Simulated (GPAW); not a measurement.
# Mean inner potential of TiS₂ from a slab

TiS₂ in the trigonal space group P3̄m1; a = 3.414 Å and c = 6.196 Å. An unrelaxed 12.4 Å thick slab with its faces normal to [001] was run with PBE in GPAW. The curves are averages over planes parallel to the faces: above, the electron density less that of free spherical atoms; below, what this does to the electrostatic potential. Grey lines mark the atomic planes; the vacuum lies on both sides.

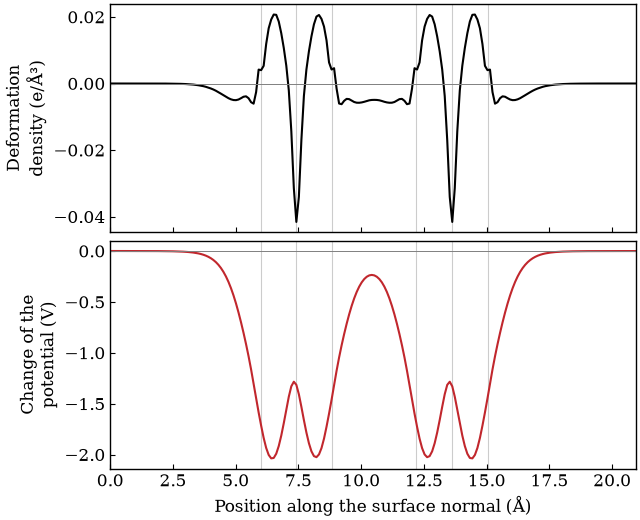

Averaged over the slab the potential changes by −1.18 V. Superposed free atoms alone have a mean inner potential of 14.32 V, so the slab comes to 13.14 V. Free atoms have wide outer clouds; in the solid these are drawn in, which lowers the mean potential. An electron wave that passes through is shifted in phase by this potential, which is how electron holography measures it.

Unless a measurement is named, the values are calculated.

Measured cost of the runs behind these results (GPAW, PBE, TiS2, cutoff 450 eV), all on 4 MPI ranks of Arm Neoverse V2, shared host:

| run | atoms | k-mesh | wall time |
| --- | --- | --- | --- |
| SCF and density | 3 | 6×6×3 | 5.1 s |
| slab of the crystal | – | 5×3×1 | 28 s |
